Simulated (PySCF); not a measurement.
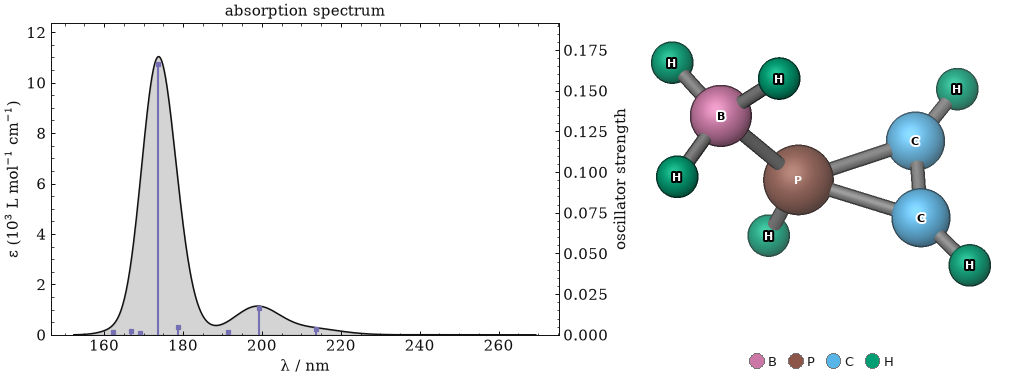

Computed absorption of C₂H₆BP, SMILES [BH3-][PH+]1C=C1. Vertical TDDFT excitations, CAM-B3LYP/def2-SVPD, PySCF, at a GFN2-xTB geometry (no frequency check), gas phase. Only the first 8 singlet excitations are included; each is broadened by a Gaussian of 1/e half-width 0.25 eV. Sticks give oscillator strengths (right axis).

### Where is the maximum of the broadened curve, and how high is it?

At about 7.1 eV (174 nm), with ε near 11000 L mol⁻¹ cm⁻¹.

### Where is the lowest singlet, and is it bright?

S1 lies at 5.80 eV (214 nm) with f = 0.003, mainly HOMO → LUMO (76 %); it is dark or nearly so.

### List the transitions behind the spectrum.

| state | E (eV) | λ (nm) | f | main character |
| --- | --- | --- | --- | --- |
| S1 | 5.80 | 214 | 0.003 | HOMO → LUMO (76 %) |
| S2 | 6.23 | 199 | 0.017 | HOMO−1 → LUMO (91 %) |
| S3 | 6.48 | 191 | 0.002 | HOMO−1 → LUMO+1 (89 %) |
| S4 | 6.93 | 179 | 0.005 | HOMO−2 → LUMO (57 %) |
| S5 | 7.13 | 174 | 0.167 | HOMO → LUMO+1 (88 %) |
| S6 | 7.33 | 169 | 0.001 | HOMO−4 → LUMO (43 %) |
| S7 | 7.43 | 167 | 0.002 | HOMO−2 → LUMO+1 (81 %) |
| S8 | 7.64 | 162 | 0.002 | HOMO → LUMO+2 (51 %) |

Known limits of this run: the tight-binding geometry is rougher than a DFT one and adds to the error; core orbitals are frozen in the response.

Run time: the TDDFT CAM-B3LYP/def2-SVPD run behind this (10 atoms in its input) needed 10 s of wall time on one thread of Arm Neoverse V1, with a peak memory of 0.53 GiB. The host was shared with other jobs, which can slow a run.
